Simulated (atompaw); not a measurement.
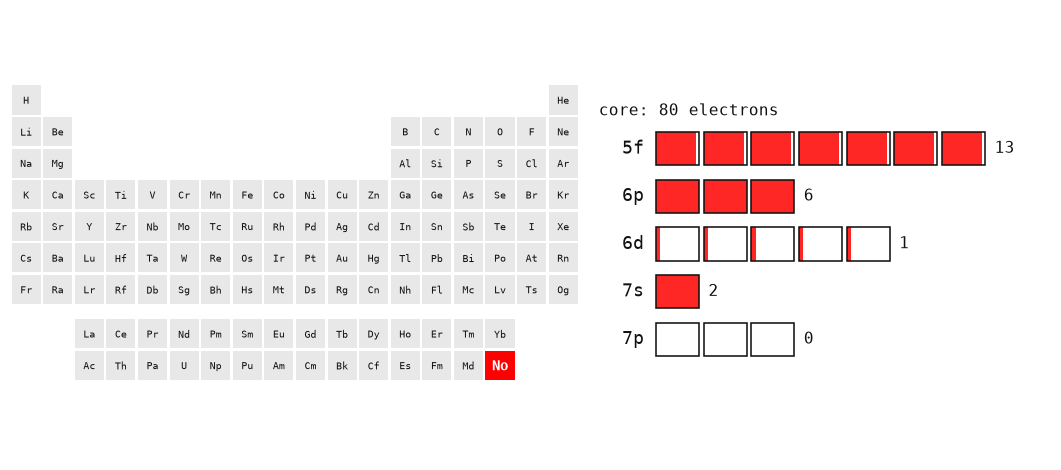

*Left, the place of nobelium in the periodic table; right, the valence shells of the reference configuration: a box for each of the 2l + 1 orbitals, shaded by the share of the shell that is filled, with the electron count at the right.*

**Pseudopotential generation, with input and output: No**

Nobelium (No, Z = 102), core [Xe] 4f14 5d10 6s2, reference valence 5f13 6p6 6d1 7s2 7p0, valence charge 22. Computed at this level: PAW (atompaw) potential, PBE, scalar-relativistic, made with atompaw 4.2.0.5.

**Input file**
```
No 102
GGA-PBE scalarrelativistic loggrid 2001 logderivrange -4 5 226
7 7 6 5 0 0
7 1 0
6 2 1
5 3 13
0 0 0
c
c
c
c
c
c
v
c
c
c
c
v
v
c
c
c
v
c
v
3
3.00 2.32 2.10 2.05
y
0.35
n
n
y
3.5
n
y
-0.3
n
custom polynom2 7 10 vanderbiltortho sinc
4 0 troulliermartins
2.80
3.00
2.20
3.00
3.00
3.00
1.40
1.40
```

The lines that ask for output files, and the closing END, are left off the end of the input.

Command:
```bash
atompaw < No.input > No.log
```

**Log**
```
 Completed calculations for No (AE)

 Exchange-correlation type: GGA, Perdew-Burke-Ernzerhof

 Radial integration grid is logarithmic
 r0 =   6.8484924E-05 h =   6.9854622E-03   n =      2001 rmax =   8.0000000E+01

 Scalar relativistic calculation

 AEatom converged in  33 iterations
   nz     = 102.00
   delta  =       3.282065886293E-15

 All Electron Orbital energies:
  n  l      occupancy      energy
  1  0      2.0000000E+00 -1.1060177E+04
  2  0      2.0000000E+00 -2.1550661E+03
  3  0      2.0000000E+00 -5.6141561E+02
  4  0      2.0000000E+00 -1.5138064E+02
  5  0      2.0000000E+00 -3.5306543E+01
  6  0      2.0000000E+00 -5.0503704E+00
  7  0      2.0000000E+00 -3.7350971E-01
  2  1      6.0000000E+00 -1.7095435E+03
  3  1      6.0000000E+00 -4.4076354E+02
  4  1      6.0000000E+00 -1.1222586E+02
  5  1      6.0000000E+00 -2.2693539E+01
  6  1      6.0000000E+00 -2.1499746E+00
  7  1      0.0000000E+00 -8.1355569E-02
  3  2      1.0000000E+01 -3.5377770E+02
  4  2      1.0000000E+01 -7.9070537E+01
  5  2      1.0000000E+01 -1.1224820E+01
  6  2      1.0000000E+00 -1.0282429E-01
  4  3      1.4000000E+01 -4.5976410E+01
  5  3      1.3000000E+01 -8.1268197E-01

 Total energy
   Total                    :   -73184.45671946046059

 ---
 Completed calculations for No (SC)

 Exchange-correlation type: GGA, Perdew-Burke-Ernzerhof

 Radial integration grid is logarithmic
 r0 =   6.8484924E-05 h =   6.9854622E-03   n =      2001 rmax =   8.0000000E+01

 Scalar relativistic calculation

 SCatom converged in   4 iterations
   nz     = 102.00
   delta  =       8.753396739815E-17

 Valence Electron Orbital energies:
  n  l      occupancy      energy
   7  0      2.0000000E+00 -3.7350971E-01
   6  1      6.0000000E+00 -2.1499746E+00
   7  1      0.0000000E+00 -8.1355569E-02
   6  2      1.0000000E+00 -1.0282429E-01
   5  3      1.3000000E+01 -8.1268197E-01

 Total energy
   Total                    :   -73184.45671946527727
   Valence                  :    -1428.47824930941579

 PAW parameters:
       lmax =            3
         rc =    3.0006754969627507
        irc =         1531
   rc_shape =    2.3334649448164879
    rc_vloc =    2.1013270808874398
    rc_core =    2.0577476515182336
   Vloc: Norm-conserving Troullier-Martins with l= 4;e=   0.0000E+00
   Projector type: improved polynomial pseudization + Vanderbilt ortho.
   Sinc^2 compensation charge shape zeroed at   2.3335E+00

 Number of basis functions     8
 No.   n  nodes  l      Energy         Cp coeff         Occ
  1    7    6    0   -0.3735097E+00  0.1757163E+03  0.2000000E+01
  2  999    7    0    0.3500000E+00  0.1573358E+02  0.0000000E+00
  3    6    4    1   -0.2149975E+01  0.6484741E+00  0.6000000E+01
  4    7    5    1   -0.8135557E-01  0.1931507E+02  0.0000000E+00
  5    6    3    2   -0.1028243E+00  0.1847578E+02  0.1000000E+01
  6  999    4    2    0.3500000E+01 -0.6917260E+00  0.0000000E+00
  7    5    1    3   -0.8126820E+00 -0.1970352E+03  0.1300000E+02
  8  999    2    3   -0.3000000E+00 -0.6474219E+03  0.0000000E+00

 Eigenvalues of overlap operator (in the basis of projectors):
    1        1.16450757E-01
    2        6.05291735E-01
    3        9.37532916E-01
    4        3.94067281E+00
    5        3.28357340E+02
    6        3.22790542E+03
    7        1.30152695E+05
    8        3.19638160E+06

 Orbital leakage outside PAW augmentation regions
   orb  is_core?  %out_of_sphere
   1 0    T           0.00
   2 0    T           0.00
   3 0    T           0.00
   4 0    T           0.00
   5 0    T           0.00
   6 0    T           0.06
   7 0    F          62.31
   2 1    T           0.00
   3 1    T           0.00
   4 1    T           0.00
   5 1    T           0.00
   6 1    F           1.39
   7 1    F          93.63
   3 2    T          -0.00
   4 2    T           0.00
   5 2    T           0.00
   6 2    F          47.57
   4 3    T          -0.00
   5 3    F           0.44

 Summary of PAW energies
   Total valence energy     :  -1428.47825392543427
   Smooth energy            :     34.75257920286656
   One center               :  -1463.23083312830090
   Smooth kinetic           :     55.08340680284014
   Vloc energy              :    -21.77171099476374
   Smooth exch-corr         :    -12.85547227078090
   One-center xc            :  -1130.89353309769763
```

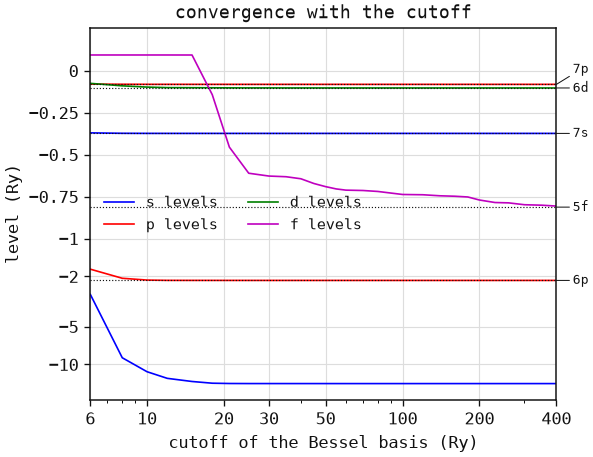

*The pseudo-atom Hamiltonian at the reference potential is diagonalised in spherical Bessel functions (20 bohr box) up to the cutoff. Curves: the lowest levels of each channel that holds a bound state. Dotted lines: the all-electron valence levels.*

- Ghost states: ghost state below the valence levels: s at -193.1 eV. A ghost is a state of the pseudo-atom that lies below a valence level of its channel, or is bound in a channel without one, and matches no all-electron valence level; bound levels above the valence ones can be real empty states. In Ry: s -14.19.
- All-electron valence levels: 7s: -0.37 Ry; 6p: -2.15 Ry; 7p: -0.08 Ry; 6d: -0.10 Ry; 5f: -0.81 Ry.
- Onset of the ghost: the lowest s curve lies clearly below the lowest valence level of its channel already at the lowest cutoff, 6 Ry, and ends at -14.19 Ry.

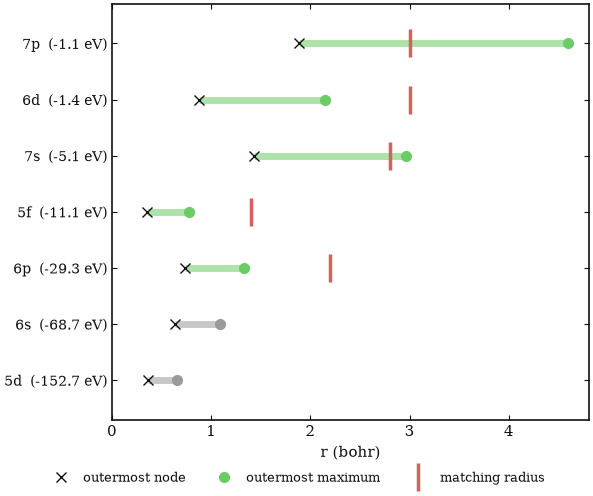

*Outer shells of the all-electron reference atom: each bar runs from the outermost node (or the nucleus) to the outermost maximum of u(r); the tick is the radius chosen for the pseudo-wave. Shells without a tick have no pseudo-wave of their own. Levels, nodes and maxima are from ld1.x, scalar-relativistic.*

- Radii against the shells: 6p: 2.20 bohr, outside the maximum; 5f: 1.40 bohr, outside the maximum; 7s: 2.80 bohr, between node and maximum; 6d: 3.00 bohr, outside the maximum; 7p: 3.00 bohr, between node and maximum.

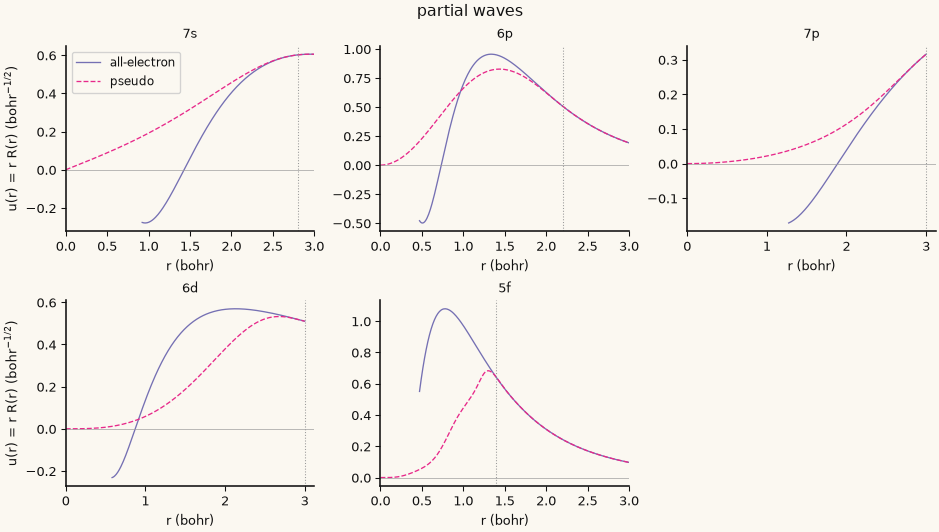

*All-electron valence functions (solid) with their pseudo partners (dashed). Dotted lines mark the matching radii. The innermost oscillations of some all-electron curves aren't drawn.*

Pseudo-waves: 7s has no node; 6p has no node; 7p has no node; 6d has no node; 5f has no node. 7p has no node although a lower shell of the same l is in the valence; a PAW or ultrasoft set allows that, since orthogonality runs through the overlap operator.

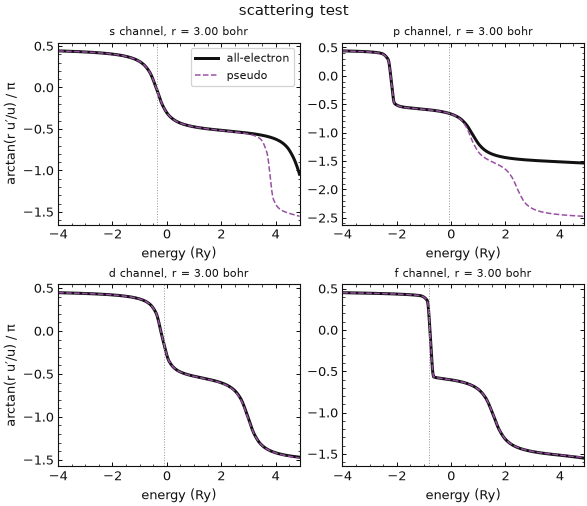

*Unwrapped phase arctan(r u′/u) in units of π against energy, all-electron (solid) and pseudo (dashed); the pseudo phase is matched to the all-electron one at the reference energy. Here u = r R(r). A near-vertical step is a level narrower than the spacing of the points behind the curves. The dotted line marks the reference energy of the channel.*

- Ghost states: Going away from the reference energies, the phases part by more than π/2 in: s at about 3.8 Ry (above its reference energy, pseudo phase lower); p at about 2.4 Ry (above its reference energy, pseudo phase lower). Such a step is either a state that only one of the two atoms has or an ordinary level shifted in energy. The separate test gives: ghost state below the valence levels: s at -193.1 eV. The bound ghosts lie below the range of the plot.
- First channel to depart above its reference energy: the p channel: its phase error passes 0.05 rad 0.5 Ry above its reference energy, against 3.5 Ry for s.

**Results in brief**

- outcome: generated, with a ghost state; 5f isn't converged at 400 Ry in the Bessel test
- ghost test: ghost state below the valence levels: s at -193.1 eV (spherical-Bessel basis up to 400 Ry, 20 bohr box)
- lowest eigenvalue of the overlap operator S in a Bessel basis (separate test): 0.13 (s channel)
- overlap eigenvalues printed by atompaw (projector basis): 0.116, 0.605, 0.938, 3.94, 328, 3.23e+03, 1.3e+05, 3.2e+06
- share of each valence orbital outside the PAW sphere: 7s 62 %, 6p 1 %, 7p 94 %, 6d 48 %, 5f 0 %
- range over which the phases arctan(r u′/u) at the test radius agree within 0.05 rad (a looser test near the poles than one of phase shifts): s: up to about 3.1 Ry; p: up to about 0.4 Ry; d: over the whole range computed; f: over the whole range computed
- valence energy, all-electron and PAW: −1428.4782 and −1428.4783 Ry
- hardware: 1 CPU thread, shared host
- wall time: 11 s

**Notes**

The potential has a bound ghost state, so it can't be used as it stands. The largest overlap eigenvalue is huge, which shows projectors of very large norm; these can arise where the partial waves of a channel are much alike inside the sphere. The scattering phases part by more than π/2 and stay apart in p from about 2.4 Ry: a level there is either far displaced or one that only the pseudo-atom has. In the spherical-Bessel test 5f stands at −0.806 Ry at the top cutoff of 400 Ry, still falling, against −0.813 Ry all-electron. No cutoff can be given.
